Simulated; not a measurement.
# States layer by layer in 1T-ZrS₂ bilayer

The density of states of 1T-ZrS₂ bilayer, projected onto the atoms of each layer (PBE-D3(BJ), 48 × 48 k-points in the plane). Symbols along the top name the layers, the dashed line is the valence edge. The brightest or darkest 1 % of values share one colour.

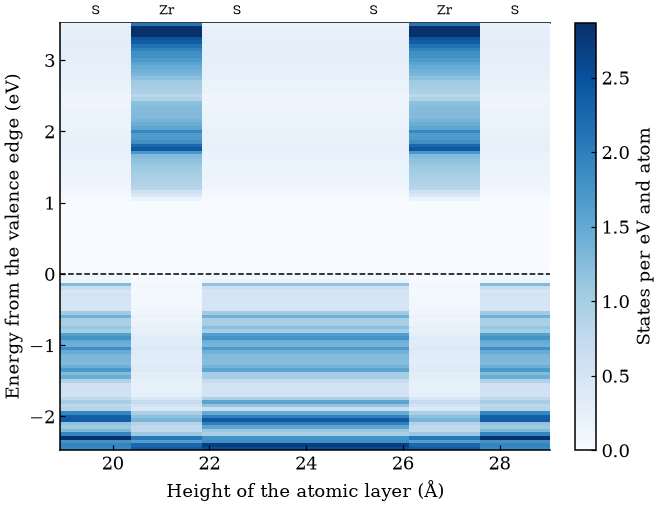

On this mesh of k-points the gap is 1.01 eV, and no layer has states in it. In the top 1 eV of the valence band the S layers at 19.6, 22.6, 25.4 and 28.3 Å have the most states per atom (0.83 per eV), in the lowest 1 eV of the conduction band the Zr layers at 21.1 and 26.9 Å (1.19).

Unless a measurement is named, the values are calculated.

Run time: 2.8 min on 4 threads of Arm Neoverse V1, shared host (SCF, bands and DOS, PBE-D3(BJ), ZrS2, 6 atoms, k-mesh 48×48×1, cutoff 420 eV).
